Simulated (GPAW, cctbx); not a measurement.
# How the k-point mesh changes the density of GaP

GaP (space group F4̄3m, No. 216); a = 5.541 Å. Three structure factors of the conventional cell, by PBE in GPAW, with meshes from 3 × 3 × 3 to 6 × 6 × 6 at a cutoff of 450 eV. The cell and the atoms were relaxed with PBE first.

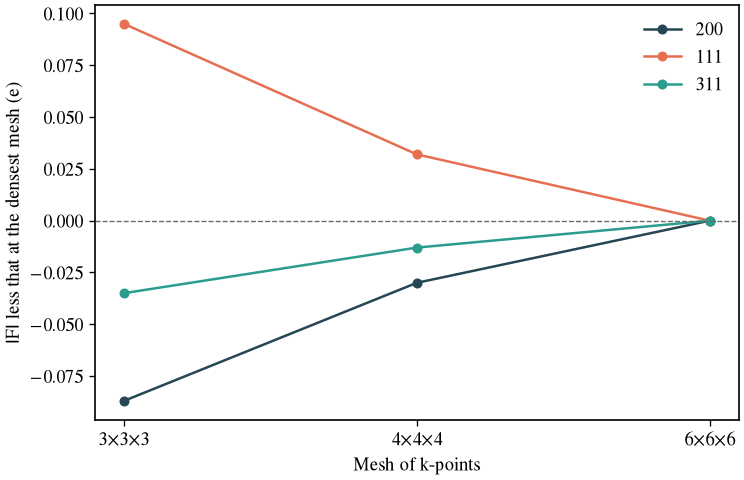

At 3 × 3 × 3 the worst of the three is off by 0.095 e from the last run. From 4 × 4 × 4 on, all three stay within 0.05 e of it. Bonding changes these structure factors by 0.47, 0.45 and 0.45 e.

Values given without a source come from calculations.

Measured cost of the runs behind these results (GaP), on shared hosts:

| program | run | level | atoms | k-mesh | cutoff | hardware | runs | wall time |
| --- | --- | --- | --- | --- | --- | --- | --- | --- |
| GPAW | SCF and density | PBE | 2 | 6×6×6 | 450 eV | 4 MPI ranks of Intel Xeon Platinum 8488C (Sapphire Rapids) | 1 | 4.3 s |
| cctbx | structure factors | – | – | – | – | 1 thread of Intel Xeon Platinum 8488C (Sapphire Rapids) | 1 | 0.25 s |
| GPAW | SCF and density | PBE | 2 | 4×4×4 | 450 eV | 4 MPI ranks of Arm Neoverse V2 | 1 | 2.9 s |
| cctbx | structure factors | – | – | – | – | 1 thread of Arm Neoverse V2 | 2 | 0.23 s each |
| GPAW | SCF and density | PBE | 2 | 3×3×3 | 450 eV | 4 MPI ranks of Arm Neoverse V2 | 1 | 2.8 s |

Each time is that of one step. Some steps read the files of earlier runs, which need not all be listed here.
